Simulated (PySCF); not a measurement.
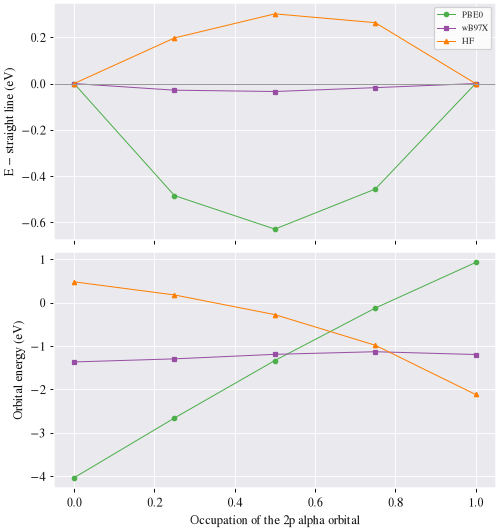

One 2p alpha orbital of C⁻ ([He] 2s² 2p³) is emptied in steps. The plot gives the energy less the straight line between the integer ends; the lower panel gives the orbital energy. PySCF, aug-cc-pVTZ, non-relativistic, unrestricted single determinants, no spin-orbit coupling.

Question: What do the curves say about each method?

Answer: PBE0: convex (delocalisation error), largest departure −0.63 eV, removal energy 1.412 eV, orbital energy from 0.922 eV when full to −4.04 eV when empty; wB97X: convex (delocalisation error), largest departure −0.034 eV, removal energy 1.223 eV, orbital energy from −1.20 eV when full to −1.37 eV when empty; HF: concave (localisation error), largest departure 0.30 eV, removal energy 0.4527 eV, orbital energy from −2.12 eV when full to 0.477 eV when empty. The measured removal energy is 1.262 eV. The exact energy is a straight line between whole electron numbers.

Run times: 3 timed runs behind this took 0.29 to 1.6 s of wall time each, on one thread of Arm Neoverse V1. The hosts were shared, so the times are rough.
